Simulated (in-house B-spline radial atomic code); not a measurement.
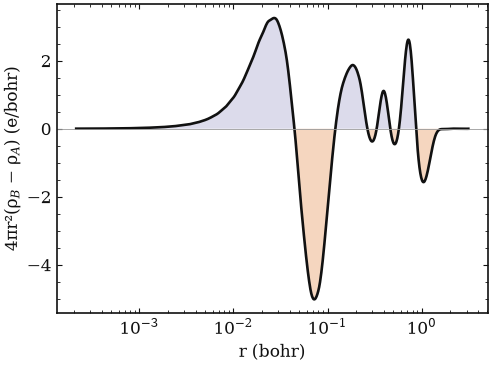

Pu⁷³⁺ (Z = 94, 21 electrons) was computed in two configurations: [Ar] 3d2 6p1 (open shells shared over both j by 2j + 1); [Ne] 3s2 3p5 3d3 7f1 (open shells shared over both j by 2j + 1). All numbers are computed, not measured: Dirac-Hartree-Fock, average of configuration, Fermi nucleus, basis-set limit (an in-house B-spline radial code).

The plot shows the radial density of run B less that of run A; on the logarithmic r axis, areas aren't charges.

Q: Assign A and B and describe the change of the density.

Answer: A is [Ne] 3s2 3p5 3d3 7f1 (open shells shared over both j by 2j + 1); B is [Ar] 3d2 6p1 (open shells shared over both j by 2j + 1). B holds 0.81 electrons more than A where the difference is positive (most at r = 0.027 bohr) and 0.81 electrons fewer where it is negative (most at r = 0.072 bohr), with no net change. The energy of B less that of A is −1637 eV.

Of two timed runs behind this, the shorter took 0.38 s of wall time and the longer 0.52 s, on one thread (processor not recorded).
